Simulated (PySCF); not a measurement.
Property calculation, with input and output: SnHF3

SnHF3, SMILES [H][Sn]([F])([F])[F], computed with MP2/Sapporo-DZP, RHF, sfX2C (PySCF 2.14.0).

The geometry comes from this level: GFN2-xTB.

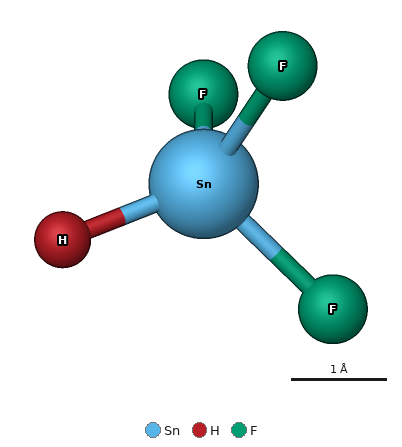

The structure (ball-and-stick view, seen at a tilt). Sticks mark near contacts. Bond lengths as drawn: F–Sn 1.91 Å and H–Sn 1.67 Å.

**Summary**

| quantity | value |
| --- | --- |
| outcome | converged |
| total energy | −6425.897753 hartree |
| SCF energy | −6425.180362 hartree |
| correlation energy | −0.717390 hartree |
| basis functions | 83 |
| HOMO of the SCF reference | −15.26 eV |
| LUMO of the SCF reference | 1.81 eV |
| hardware | 1 thread of Arm Neoverse V2, 24 GiB of memory available, shared host |
| wall time | 3.9 s |
| peak memory | 0.23 GiB |

**Input file (input.py)**
```python
from pyscf import gto, scf, mp

mol = gto.M(
    atom=[
    ('Sn', (0.001160, -0.001910, 0.158480)),
    ('H', (0.011060, -0.016900, 1.830520)),
    ('F', (1.723270, 0.009710, -0.674170)),
    ('F', (-0.872260, 1.500970, -0.641300)),
    ('F', (-0.863220, -1.491870, -0.673520)),
],
    symmetry=True,
    basis='sapporo-dzp',
    max_memory=1860,
    verbose=3,
)

mf = scf.RHF(mol)
mf = mf.x2c()
mf.kernel()

pt = mp.MP2(mf).run()
etot = pt.e_tot
print('E = %.10f Eh' % etot)
mf.analyze()
quad = mf.quad_moment()
dm_corr = pt.make_rdm1(ao_repr=True)
dip_corr = mf.dip_moment(mol, dm_corr)
```

Run as:
```bash
OMP_NUM_THREADS=1 python input.py
```

**Output**
```
converged SCF energy = -6425.18036225193
E(RMP2) = -6425.89775260864  E_corr = -0.717390356713503
E(SCS-RMP2) = -6425.86714014276  E_corr = -0.686777890833313
E = -6425.8977526086 Eh
**** MO energy ****
MO #1   energy= -1065.94037615964  occ= 2
MO #2   energy= -164.576758920032  occ= 2
MO #3   energy= -150.602179052011  occ= 2
MO #4   energy= -150.602178214242  occ= 2
MO #5   energy= -150.601612435527  occ= 2
MO #6   energy= -33.2471235122345  occ= 2
MO #7   energy= -28.2141396728655  occ= 2
MO #8   energy= -28.2141346211425  occ= 2
MO #9   energy= -28.2120817550467  occ= 2
MO #10  energy= -26.3115197378177  occ= 2
MO #11  energy= -26.3115064297588  occ= 2
MO #12  energy= -26.3113823292363  occ= 2
MO #13  energy= -19.4546939095685  occ= 2
MO #14  energy= -19.4546923941953  occ= 2
MO #15  energy= -19.4526066804314  occ= 2
MO #16  energy= -19.4526002014063  occ= 2
MO #17  energy= -19.4523699875133  occ= 2
MO #18  energy= -5.89113610155422  occ= 2
MO #19  energy= -4.22041439627974  occ= 2
MO #20  energy= -4.2203995893219   occ= 2
MO #21  energy= -4.21778076643567  occ= 2
MO #22  energy= -1.58679263703547  occ= 2
MO #23  energy= -1.58663895261091  occ= 2
MO #24  energy= -1.56571740130638  occ= 2
MO #25  energy= -1.48993184531143  occ= 2
MO #26  energy= -1.48990412575943  occ= 2
MO #27  energy= -1.48843350520947  occ= 2
MO #28  energy= -1.45560384603257  occ= 2
MO #29  energy= -1.45555140532724  occ= 2
MO #30  energy= -0.750443621112371 occ= 2
MO #31  energy= -0.657962434467054 occ= 2
MO #32  energy= -0.65568907509975  occ= 2
MO #33  energy= -0.655619470421013 occ= 2
MO #34  energy= -0.629558189859744 occ= 2
MO #35  energy= -0.629526103929775 occ= 2
MO #36  energy= -0.617579327075042 occ= 2
MO #37  energy= -0.613002027402666 occ= 2
MO #38  energy= -0.612986837644333 occ= 2
MO #39  energy= -0.560735846630072 occ= 2
MO #40  energy= 0.0665900887710928 occ= 0
MO #41  energy= 0.072880647363843  occ= 0
MO #42  energy= 0.0730217716551905 occ= 0
MO #43  energy= 0.133365288397754  occ= 0
MO #44  energy= 0.225568299917728  occ= 0
MO #45  energy= 0.236203527751288  occ= 0
MO #46  energy= 0.236351785509965  occ= 0
MO #47  energy= 0.304140168623032  occ= 0
MO #48  energy= 0.4439663491192    occ= 0
MO #49  energy= 0.444147947049136  occ= 0
MO #50  energy= 0.551974892640391  occ= 0
MO #51  energy= 0.577123448106313  occ= 0
MO #52  energy= 0.577313721931701  occ= 0
MO #53  energy= 0.836088558204364  occ= 0
MO #54  energy= 1.44694732068629   occ= 0
MO #55  energy= 1.44714013075494   occ= 0
MO #56  energy= 1.47831331138196   occ= 0
MO #57  energy= 1.58140922984341   occ= 0
MO #58  energy= 1.58161895582048   occ= 0
MO #59  energy= 1.60711886831581   occ= 0
MO #60  energy= 1.60749834027222   occ= 0
MO #61  energy= 1.61297621645868   occ= 0
MO #62  energy= 1.65436867837641   occ= 0
MO #63  energy= 1.78165753123774   occ= 0
MO #64  energy= 1.78247372500496   occ= 0
MO #65  energy= 2.16640092373922   occ= 0
MO #66  energy= 2.32605077953512   occ= 0
MO #67  energy= 2.32676430877526   occ= 0
MO #68  energy= 2.37344015849275   occ= 0
MO #69  energy= 3.08438752472952   occ= 0
MO #70  energy= 3.09797222795828   occ= 0
MO #71  energy= 3.09803726714304   occ= 0
MO #72  energy= 3.11662676249142   occ= 0
MO #73  energy= 3.11673359556954   occ= 0
MO #74  energy= 3.1200896817396    occ= 0
MO #75  energy= 3.13060499629623   occ= 0
MO #76  energy= 3.14193283958451   occ= 0
MO #77  energy= 3.14194943411995   occ= 0
MO #78  energy= 3.21537996404418   occ= 0
MO #79  energy= 3.2155635231396    occ= 0
MO #80  energy= 3.26296164774564   occ= 0
MO #81  energy= 3.32618173666004   occ= 0
MO #82  energy= 3.3401782839509    occ= 0
MO #83  energy= 3.34093540550322   occ= 0
 ** Mulliken atomic charges  **
charge of    0Sn =      1.83886
charge of    1H =     -0.09779
charge of    2F =     -0.58032
charge of    3F =     -0.58045
charge of    4F =     -0.58030
Dipole moment(X, Y, Z, Debye):  0.02903, -0.04565,  4.36516
Traceless quadrupole moment (Debye*A):

Dipole moment(X, Y, Z, Debye):  0.02826, -0.04447,  4.24878
```

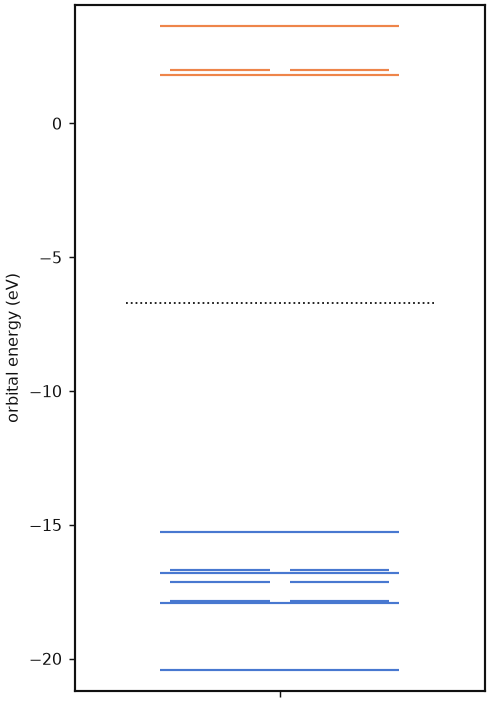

Orbital energies near the frontier (SCF reference); the dotted line parts filled from empty levels, and levels within 0.02 eV of each other stand side by side. Highest filled −15.26 eV, lowest empty 1.81 eV, 17.07 eV apart.
